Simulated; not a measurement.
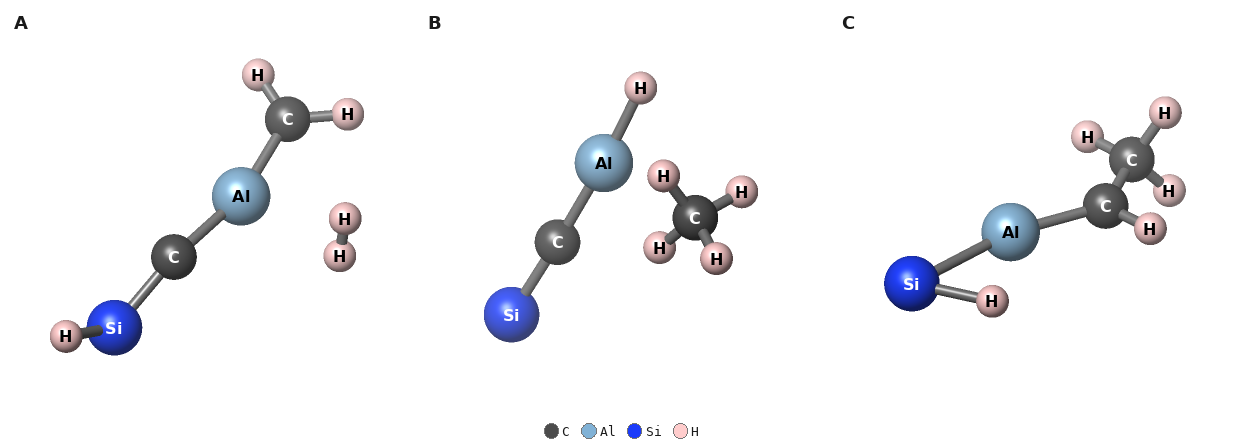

3 stationary structures of one formula. Geometries: PBE-D4/def2-SVP. Electronic energies: PBE-D4/def2-SVP, without zero-point energy. No frequency run is at hand to confirm each as a minimum. Each is one conformer, not always the lowest.

**Rank them by energy, lowest first.**

C is lowest; B lies 2.7 kcal/mol above it, A lies 62.6 kcal/mol above it.

Time and hardware: 3 timed runs behind this (inputs of 9 atoms) needed 29 to 57 s of wall time each, on 2 threads of Intel Xeon Platinum 8175M. The hosts were shared, and the program was a development build.
